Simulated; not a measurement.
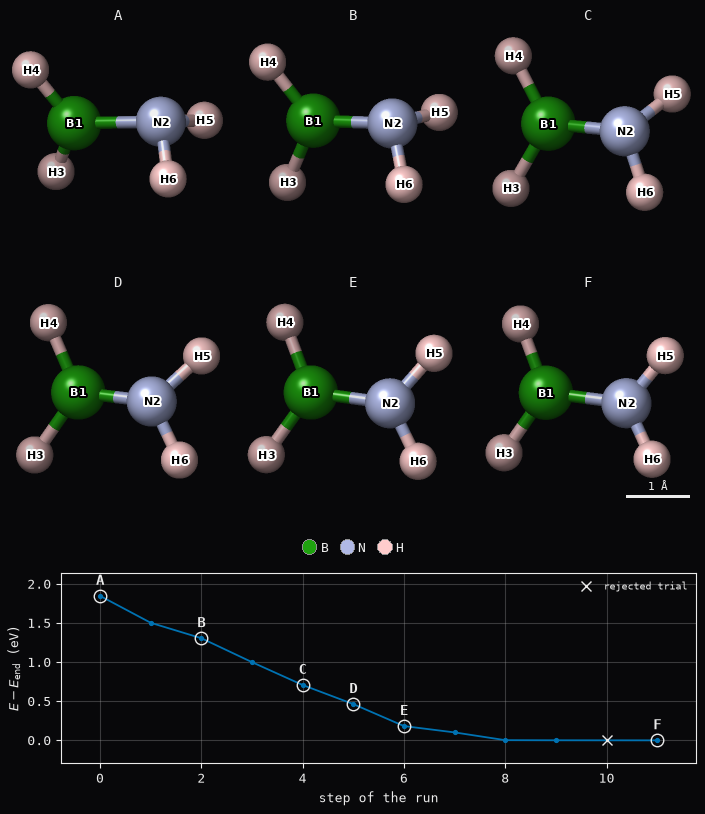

Frames of a relaxation of BNH$_{4}$, marked on the history of the run. A ball-and-stick model, seen at a tilt.

The run prepares the start of a later molecular dynamics calculation, from a guessed geometry.

The calculation used RKS PBE0-D4/def2-mTZVP. Settings: no spin polarisation; force threshold 0.02 eV/Å; at most 40 steps.

> What happens along the run?

After 10 accepted moves (11 points after the start) the energy has fallen by 1.848 eV. The largest force component goes from 4.5 to 0.0015 eV/Å. The line search rejected the trial step at point 10 of the run, counted from 0. H5 moves most after the best rigid fit: 0.91 Å. By element the largest moves are H 0.91 Å, N 0.34 Å, B 0.05 Å. Among the contacts that change: B1–N2 1.561 → 1.386 Å, B1–H3 1.086 → 1.196 Å, B1–H4 1.141 → 1.196 Å, N2–H5 1.057 → 1.008 Å. Among the angles between lasting bonds that change: B1–N2–H5 105.1° → 123.4°, B1–N2–H6 107.2° → 123.4°, H5–N2–H6 107.3° → 113.1°. From step 0 to 2: H atoms move most (0.22 Å), energy −0.542 eV. From step 2 to 4: H5 moves most (0.39 Å), energy −0.599 eV. From step 4 to 5: H5 moves most (0.19 Å), energy −0.244 eV. From step 5 to 6: H5 moves most (0.16 Å), energy −0.281 eV. From step 6 to 11: N2 moves most (0.09 Å), energy −0.183 eV.

```csv
step,"E − E(0), eV","largest force component, eV/Å",note
0,0.0000,4.5412,
1,-0.3442,1.9955,
2,-0.5415,1.1283,
3,-0.8479,2.2510,
4,-1.1401,2.5271,
5,-1.3843,5.1949,
6,-1.6653,1.9558,
7,-1.7463,0.6866,
8,-1.8455,0.3401,
9,-1.8470,0.2540,
10,-1.8465,0.1013,rejected
11,-1.8478,0.0015,
```

The PBE0-D4/def2-mTZVP relaxation behind this (6 atoms in its input) took 15 s of wall time on one thread of Arm Neoverse N1, with a peak memory of 0.097 GiB. Command: `dft run input.yaml --threads 1 --pin off --max-ram 2048MiB --backend cpu --events-out ev --progress --plain --runs-dir out`. The host was shared, so the time is rough. The program was a development build.
